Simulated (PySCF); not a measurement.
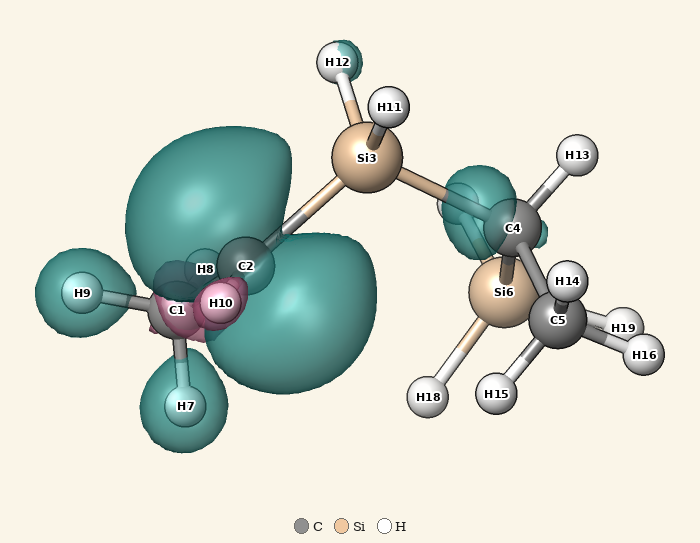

Figure. C4H13Si2 (doublet). Isosurfaces of the spin density at +0.02 (teal) and −0.02 e/Å³ (pink), seen from one side.

Geometry: GFN2-xTB.

All numbers below come from PySCF, UKS B3LYP, pcH-1 on C H Si, non-relativistic, mean-field spin-orbit, GIAO.

```xyz
19

C     2.5486    0.3251    0.1006
C     1.6723   -0.8202    0.4294
Si    0.2268   -1.3538   -0.5827
C    -1.3191   -0.2441   -0.2991
C    -1.8108   -0.3526    1.1430
Si   -1.0752    1.5741   -0.8000
H     2.5322    1.0701    0.9023
H     2.2500    0.8065   -0.8268
H     3.5900    0.0007    0.0106
H     1.9310   -1.3446    1.3386
H    -0.1297   -2.7303   -0.2090
H     0.5407   -1.2908   -2.0183
H    -2.1012   -0.6536   -0.9482
H    -2.0047   -1.3901    1.4139
H    -1.0661    0.0400    1.8330
H    -2.7328    0.2102    1.2889
H    -0.5715    1.6540   -2.1731
H    -0.1312    2.2278    0.1105
H    -2.3593    2.2810   -0.7212
```

Which atoms carry the spin?

The unpaired spin (1 electron) lies mostly on C2 (about 0.7) and Si3 (about 0.1), in electrons by Hirshfeld's partition.

Timing: the PySCF run behind this (19 atoms in its input) took 95 s of wall time on one thread of Arm Neoverse V1, with a peak memory of 0.98 GiB. The host was shared with other jobs.
